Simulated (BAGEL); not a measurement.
# B3LYP/def2-SVP (density fitting with qzvpp-jkfit) run of CH6OSSi (SMILES OC[SiH2]S)

What is the energy change on altering one bond length of CH6OSSi at B3LYP/def2-SVP (density fitting with qzvpp-jkfit)? 

Program for the calculation: BAGEL 1.2.2.

**1. Starting point**

CH6OSSi: 10 atoms, total charge 0, spin state singlet. SMILES: `OC[SiH2]S`. The coordinates come from a PBE0-D4/def2-TZVP relaxation. This is one conformer, not always the lowest.

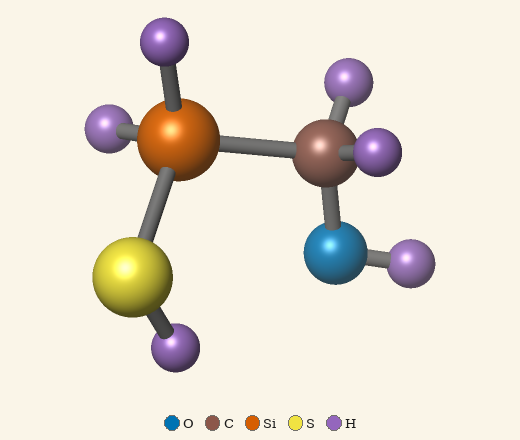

The structure, seen from a chosen angle (oxygen blue, carbon brown, silicon orange, sulfur yellow, hydrogen purple).

**2. The energy at B3LYP/def2-SVP (density fitting with qzvpp-jkfit)**

File calc.json:

```json
{ "bagel" : [

{
  "title" : "molecule",
  "basis" : "svp",
  "df_basis" : "qzvpp-jkfit",
  "angstrom" : "true",
  "geometry" : [
    { "atom" : "O", "xyz" : [   -0.745800,    0.787500,   -1.172200 ] },
    { "atom" : "C", "xyz" : [   -0.581100,    0.721600,    0.236300 ] },
    { "atom" : "Si", "xyz" : [    0.294800,   -0.903400,    0.621600 ] },
    { "atom" : "S", "xyz" : [    2.163700,   -0.972300,   -0.405600 ] },
    { "atom" : "H", "xyz" : [   -1.147600,    1.628600,   -1.401600 ] },
    { "atom" : "H", "xyz" : [    0.025700,    1.554000,    0.617100 ] },
    { "atom" : "H", "xyz" : [   -1.547200,    0.746100,    0.761500 ] },
    { "atom" : "H", "xyz" : [   -0.586600,   -2.037100,    0.241000 ] },
    { "atom" : "H", "xyz" : [    0.608400,   -0.982100,    2.071500 ] },
    { "atom" : "H", "xyz" : [    1.598700,   -0.594200,   -1.566800 ] }
  ]
},
{
  "title" : "ks",
  "xc_func" : "b3lyp"
},
{
  "title" : "print",
  "file" : "orbitals.molden",
  "orbitals" : "true"
}

]}
```

Started as:

```console
$ BAGEL_NUM_THREADS=1 BAGEL calc.json > calc.out
```

The log of the run:

```text
* using 1 threads per process

  ===============================================================
  ===============================================================

  *** Geometry ***

  { "atom" : "O", "xyz" : [     -1.409358,      1.488159,     -2.215137 ] },
  { "atom" : "C", "xyz" : [     -1.098120,      1.363626,      0.446542 ] },
  { "atom" : "Si", "xyz" : [      0.557091,     -1.707179,      1.174654 ] },
  { "atom" : "S", "xyz" : [      4.088800,     -1.837381,     -0.766473 ] },
  { "atom" : "H", "xyz" : [     -2.168650,      3.077608,     -2.648640 ] },
  { "atom" : "H", "xyz" : [      0.048566,      2.936634,      1.166150 ] },
  { "atom" : "H", "xyz" : [     -2.923784,      1.409925,      1.439026 ] },
  { "atom" : "H", "xyz" : [     -1.108513,     -3.849561,      0.455424 ] },
  { "atom" : "H", "xyz" : [      1.149709,     -1.855900,      3.914568 ] },
  { "atom" : "H", "xyz" : [      3.021105,     -1.122875,     -2.960823 ] },

  Number of auxiliary basis functions:      516

  Since a DF basis is specified, we compute 2- and 3-index integrals:
    o Being stored without compression. Storage requirement is 0.036 GB

  Number of basis functions:       94
  Number of electrons      :       50

    * METHOD: MOLECULE                             0.28

  *** Kohn-Sham DFT ***

    * Removing 18910 points whose weight is below 1.00e-10
    * Grid points: 130150

  === Nuclear Repulsion ===
   219.1096734076

       - DIIS with orbital gradients will be used.

  === KS iteration (b3lyp / svp) ===
      0       -778.50429523          0.09856515           0.51
      1       -763.34499025          0.15688806           0.47
      2       -759.07701879          0.13457686           0.47
      3       -787.67137930          0.09632564           0.47
      4       -794.65045178          0.10108990           0.47
      5       -800.92071846          0.05384790           0.47
      6       -803.25183397          0.03644623           0.47
      7       -804.14859830          0.01856285           0.46
      8       -804.32026144          0.00919032           0.46
      9       -804.36152030          0.00305203           0.45
     10       -804.36694028          0.00050843           0.46
     11       -804.36709264          0.00015242           0.48
     12       -804.36710772          0.00002267           0.47
     13       -804.36710787          0.00001392           0.47
     14       -804.36710803          0.00000250           0.46
     15       -804.36710803          0.00000133           0.47
     16       -804.36710804          0.00000033           0.46
     17       -804.36710804          0.00000011           0.47
     18       -804.36710804          0.00000003           0.47
     19       -804.36710804          0.00000001           0.47
     20       -804.36710804          0.00000000           0.46
    * SCF iteration converged.

    * Permanent dipole moment:
           (    0.708872,    -0.794619,    -0.091005) a.u.

    * METHOD: KS                                  10.68

    * METHOD: PRINT                                0.02

  ===============================================================
```

Wall time 11 s (1 thread of Arm Neoverse V1, shared host); peak memory 0.57 GiB.

**3. The distorted shape, same level**

File job.json:

```json
{ "bagel": [

{
  "title": "molecule",
  "basis": "svp",
  "df_basis": "qzvpp-jkfit",
  "angstrom": true,
  "geometry": [
    { "atom": "O", "xyz": [   -0.795208,    0.807269,   -1.594735 ] },
    { "atom": "C", "xyz": [   -0.581100,    0.721600,    0.236300 ] },
    { "atom": "Si", "xyz": [    0.294800,   -0.903400,    0.621600 ] },
    { "atom": "S", "xyz": [    2.163700,   -0.972300,   -0.405600 ] },
    { "atom": "H", "xyz": [   -1.197008,    1.648369,   -1.824135 ] },
    { "atom": "H", "xyz": [    0.025700,    1.554000,    0.617100 ] },
    { "atom": "H", "xyz": [   -1.547200,    0.746100,    0.761500 ] },
    { "atom": "H", "xyz": [   -0.586600,   -2.037100,    0.241000 ] },
    { "atom": "H", "xyz": [    0.608400,   -0.982100,    2.071500 ] },
    { "atom": "H", "xyz": [    1.598700,   -0.594200,   -1.566800 ] }
  ]
},
{ "title": "ks", "xc_func": "b3lyp" },
{ "title": "print", "file": "orbitals.molden", "orbitals": true }

]}
```

Started as:

```console
$ BAGEL_NUM_THREADS=1 BAGEL job.json > job.out
```

The log of the run:

```text
* using 1 threads per process

  ===============================================================
  ===============================================================

  *** Geometry ***

  { "atom" : "O", "xyz" : [     -1.502725,      1.525517,     -3.013612 ] },
  { "atom" : "C", "xyz" : [     -1.098120,      1.363626,      0.446542 ] },
  { "atom" : "Si", "xyz" : [      0.557091,     -1.707179,      1.174654 ] },
  { "atom" : "S", "xyz" : [      4.088800,     -1.837381,     -0.766473 ] },
  { "atom" : "H", "xyz" : [     -2.262017,      3.114966,     -3.447116 ] },
  { "atom" : "H", "xyz" : [      0.048566,      2.936634,      1.166150 ] },
  { "atom" : "H", "xyz" : [     -2.923784,      1.409925,      1.439026 ] },
  { "atom" : "H", "xyz" : [     -1.108513,     -3.849561,      0.455424 ] },
  { "atom" : "H", "xyz" : [      1.149709,     -1.855900,      3.914568 ] },
  { "atom" : "H", "xyz" : [      3.021105,     -1.122875,     -2.960823 ] },

  Number of auxiliary basis functions:      516

  Since a DF basis is specified, we compute 2- and 3-index integrals:
    o Being stored without compression. Storage requirement is 0.036 GB

  Number of basis functions:       94
  Number of electrons      :       50

    * METHOD: MOLECULE                             0.28

  *** Kohn-Sham DFT ***

    * Removing 18143 points whose weight is below 1.00e-10
    * Grid points: 130917

  === Nuclear Repulsion ===
   210.2752503273

       - DIIS with orbital gradients will be used.

  === KS iteration (b3lyp / svp) ===
      0       -778.38568766          0.09400804           0.50
      1       -756.85354906          0.15052794           0.46
      2       -758.02260610          0.12501040           0.47
      3       -788.53643856          0.08918868           0.46
      4       -795.42739762          0.09753644           0.46
      5       -800.68733405          0.05251096           0.48
      6       -803.26127878          0.03609930           0.48
      7       -803.60977425          0.03356230           0.48
      8       -804.17079458          0.01545679           0.47
      9       -804.30355160          0.00401273           0.47
     10       -804.31386991          0.00084830           0.46
     11       -804.31437621          0.00019579           0.45
     12       -804.31440504          0.00003007           0.45
     13       -804.31440562          0.00001009           0.45
     14       -804.31440567          0.00000425           1.07
     15       -804.31440568          0.00000280           0.45
     16       -804.31440569          0.00000047           0.45
     17       -804.31440569          0.00000017           0.45
     18       -804.31440569          0.00000004           0.45
     19       -804.31440569          0.00000002           0.45
     20       -804.31440569          0.00000001           0.45
    * SCF iteration converged.

    * Permanent dipole moment:
           (    0.610143,    -0.700544,    -0.471902) a.u.

    * METHOD: KS                                  11.15

    * METHOD: PRINT                                0.02

  ===============================================================
```

It took 12 s on 1 thread of Arm Neoverse V1, shared host; peak memory 0.57 GiB.

**4. Summary of results**

At B3LYP/def2-SVP (density fitting with qzvpp-jkfit):

| quantity | value |
| --- | --- |
| first shape: total energy | -804.36711 Eh |
| first shape: dipole moment | 2.72 D |
| first shape: HOMO energy | -6.79 eV |
| first shape: LUMO energy | 0.61 eV |
| first shape: HOMO–LUMO gap | 7.40 eV |
| distorted shape: total energy | -804.31441 Eh |
| distorted shape: dipole moment | 2.65 D |
| distorted shape: HOMO energy | -6.89 eV |
| distorted shape: LUMO energy | -1.24 eV |
| distorted shape: HOMO–LUMO gap | 5.65 eV |
| energy change with the O1–C2 bond stretched from 1.420 to 1.846 Å | 1.434 eV |

In words: With the O1–C2 bond stretched from 1.420 to 1.846 Å the energy rises by 1.43 eV (138 kJ/mol). The first shape isn't relaxed at this level, so the change isn't measured from a minimum.
